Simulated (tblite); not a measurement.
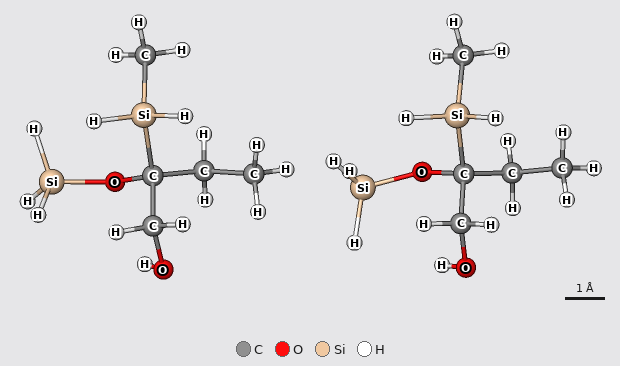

Two geometries of C₅H₁₆O₂Si₂, drawn at one scale. One is the start of a relaxation, the other its converged end. A ball-and-stick model, seen at a tilt.

Method: GFN2-xTB geometry optimisation, gas phase (tblite 0.8.0). 

Which of the two is the end point?

The right one is the relaxed one. After 223 geometry steps the energy has fallen by 10.1 kcal/mol. The largest move after the best rigid fit is that of an H atom, 1.21 Å. By element the largest moves are H 1.21 Å, O 0.36 Å, C 0.21 Å, Si 0.16 Å. Among the contacts that change: C–Si 2.023 → 1.926 Å, O–Si 1.671 → 1.608 Å, C–O 1.470 → 1.425 Å, C–C 1.572 → 1.530 Å. Bond angles that change, for instance: C–O–Si 125.3° → 136.4°, O–Si–H 108.6° → 98.7°, O–C–Si 116.9° → 107.2°. Among other motions, groups turn about C–O by about 30°.

Time and hardware: the GFN2-xTB geometry optimisation behind this (25 atoms in its input) took 4.1 s (wall time) on one thread of Arm Neoverse N1, with a peak memory of 0.19 GiB. The host was shared, so the time is rough.
